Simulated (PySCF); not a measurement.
# C₅H₁₂O (sec-butyl methyl ether): what the fields show

```
atom    x (Å)    y (Å)    z (Å)
   C  -2.0123  -0.9861   0.1199
   C  -1.3854   0.2842  -0.4408
   C   0.1194   0.3513  -0.1622
   C   0.6792   1.7332  -0.5117
   O   0.7235  -0.6764  -0.9316
   C   1.9989  -1.0688  -0.5045
   H  -3.0646  -1.0414  -0.1477
   H  -1.9297  -1.0069   1.2047
   H  -1.5034  -1.8572  -0.2834
   H  -1.5254   0.3127  -1.5221
   H  -1.8660   1.1622  -0.0059
   H   0.3001   0.1509   0.9083
   H   0.4933   1.9489  -1.5609
   H   1.7509   1.7765  -0.3332
   H   0.1992   2.4928   0.0994
   H   2.2779  -1.9217  -1.1212
   H   2.7453  -0.2761  -0.6346
   H   1.9904  -1.3718   0.5511
```

Geometry: GFN2-xTB.

All numbers below come from PySCF, PBE0/def2-SVPD, SCF density, gas phase.

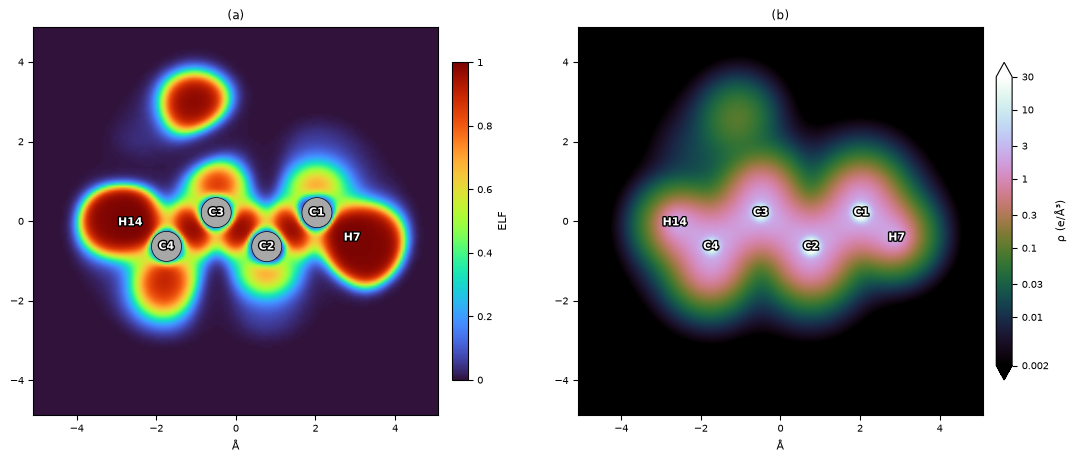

Figure 1. (a) ELF; (b) total electron density on the plane of atoms C2, C1 and H7. Grey discs cover the atomic cores in the ELF map.

Question: What do the fields say about this system?

Answer: The plane passes through C and H nuclei. C–C (1.52 Å): ρ at the midpoint is about 1.6 e/Å³; the ELF peaks at about 0.95 between the atoms, as expected for localised, covalent bonding. C–H (1.09 Å): ρ is about 1.9 e/Å³ halfway; the ELF climbs to about 1 towards the hydrogen, as it does in any bond to H; a covalent bond by its length.

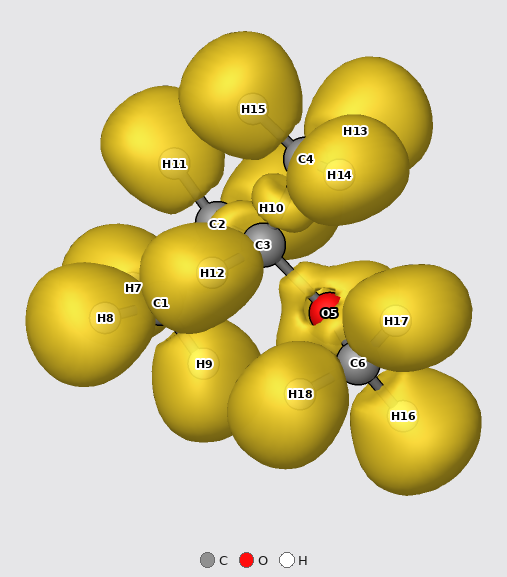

Figure 2. Isosurface of the ELF at 0.75 (yellow), seen at an oblique angle. Only the valence region is drawn (cores and ρ < 0.01 e/Å³ removed).

Question: Describe the localisation domains.

Answer: The ELF exceeds this value in three regions between bonded C–C atoms (shared pairs), twelve regions around hydrogen nuclei and one region on O in which the atom's valence shell and bonds are merged. Along the contacts the grid gives the following. C–O (1.40 Å): the ELF peaks at about 0.90 between the atoms (a shared but strongly polarised pair).

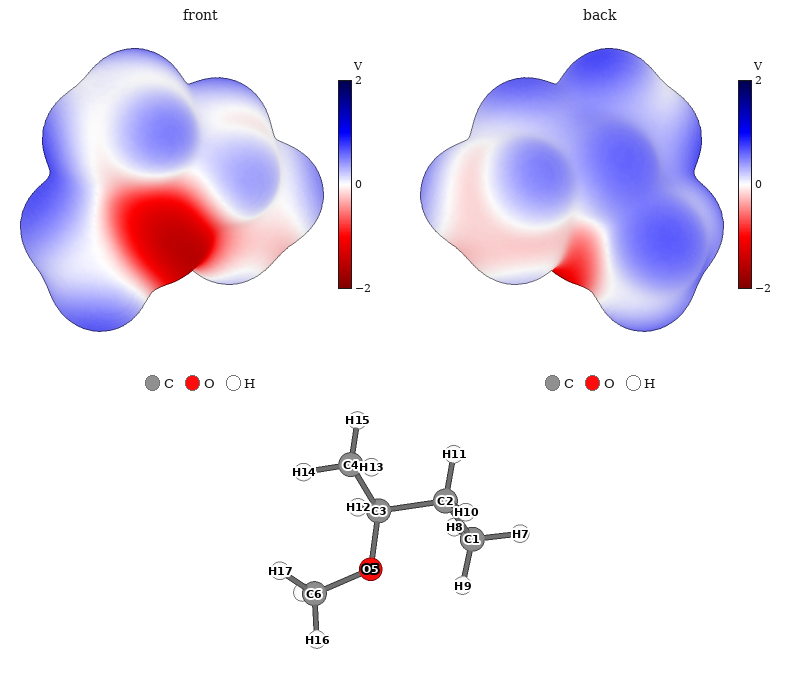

Figure 3. The molecular electrostatic potential painted on the density surface at 0.002 e/bohr³, seen from the front and from behind; red is negative and blue positive. The bare structure is drawn below in the same view.

Question: Which sites attract a positive test charge, and which a negative one?

Answer: A positive charge is drawn to the negative regions and a negative charge to the positive ones. The most negative region (about −1.5 V) lies over O5, the most positive (about +0.7 V) over H14, H15 and H17. O5 is a likely acceptor of a hydrogen bond.

Time and hardware: the TDDFT PBE0/def2-SVPD run behind this (18 atoms in its input) needed 37 s of wall time on one thread of Arm Neoverse V1, with a peak memory of 0.89 GiB. The host was shared with other jobs.
